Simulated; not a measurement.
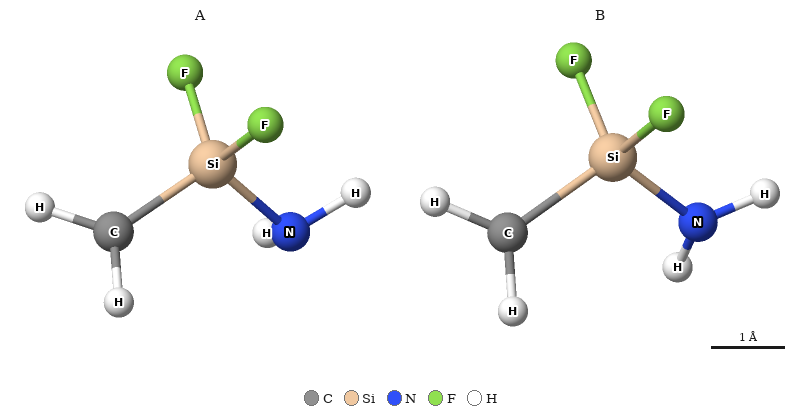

Two geometries of CH₄F₂NSi (multiplicity 2) (coarse preliminary run), drawn at one scale. One is the start of a relaxation, the other its converged end. The picture is a ball-and-stick view, seen at a tilt.

The calculation used UKS PBE-D4/def2-SVP. Settings: force threshold 0.03 eV/Å; at most 200 steps.

**Which of the two is the end point?**

Structure B is the relaxed one. The start comes from a force field. Over 10 accepted moves (12 points after the start) the energy falls by 15.1 kcal/mol. The largest force component goes from 3.1 to 0.0057 eV/Å. The line search rejected the trial steps at points 5, 9 of the run, counted from 0. The atom that moves furthest after the best rigid fit is an H atom (0.52 Å). Largest moves by element: H 0.52 Å, F 0.26 Å, N 0.17 Å, Si 0.10 Å, C 0.09 Å. Among the contacts that change: C–Si 1.711 → 1.838 Å, H–N 0.957 → 1.022 Å, F–Si 1.590 → 1.634 Å, H–N 1.055 → 1.023 Å. Among the angles between lasting bonds that change: Si–N–H 106.0° → 120.4°, Si–N–H 107.1° → 120.0°, N–Si–F 107.3° → 115.2°. Among other motions, groups turn about C–Si by about 25°.

The run behind this (9 atoms in its input) took 11 s of wall time on 4 threads (processor not recorded). The program was a development build.
